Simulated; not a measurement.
# Lattice vibrations of Y₂CF₂ along high-symmetry lines

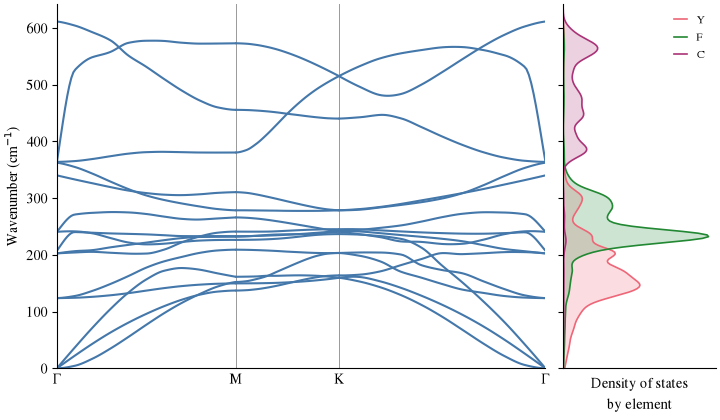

A single layer of Y₂CF₂ with a hexagonal cell, 5.0 Å from its lowest to its highest nuclei, with a = 3.534 Å in the plane. The phonons were computed with PBEsol by density-functional perturbation theory on 6 × 6 × 1 wavevectors (a plane-wave cutoff of 420 eV and 12 × 12 × 1 k-points). The density of states beside it is slightly smoothed.

With five atoms in the primitive cell there are 15 branches, three of them acoustic. On the lines shown the spectrum ends at 611 cm⁻¹, at Γ. In the lowest 30 % of the frequency range Y has 88 % of the density of states, in the highest quarter C has 93 %. Half of the modes lie below 234 cm⁻¹, and the density of states is highest near 232 cm⁻¹.

Cost of the run (DFPT phonons, PBEsol, Y2CF2, 5 atoms, k-mesh 12×12×1, cutoff 420 eV, q-mesh 6×6×1): 30 min of wall time on 4 threads of Arm Neoverse V1, shared host.
